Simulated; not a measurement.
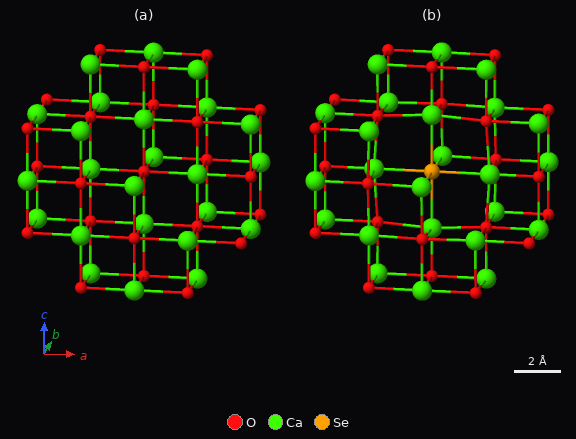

Left: perfect CaO. Right: the same region with one point defect, after relaxing the atoms in a supercell of 64 sites. A ball-and-stick model of the atoms within 6.0 Å of one point, in a slice 5.0 Å thick across the line of sight, seen slightly off an axis.

These are results of DFT, HSE06, PAW, plane waves, not measurements. Set-up: plane-wave cutoff 420 eV; k-point mesh 1 × 1 × 1; mesh shifted by (0.25, 0.25, 0.25); no spin polarisation. Fermi-Dirac smearing of 0.01 eV. The axes drawn are those of the host's conventional cell.

Question: Which defect is it?

Answer: An oxygen atom is replaced by selenium.

The charge state of the cell is 0.

Question: How does the lattice respond?

Answer: In the host the O atom has 6 Ca at 2.38 Å; the Se atom ends with 6 Ca at 2.58 Å. Of the host's atoms, a calcium atom moves furthest from its site, by 0.20 Å.

Time and hardware: the HSE06 relaxation behind this (64 atoms in its input) took 27 s on one NVIDIA GB300 GPU, with 8 threads of Arm Neoverse V2. The machine was shared, so the time is rough. The program was a development build.
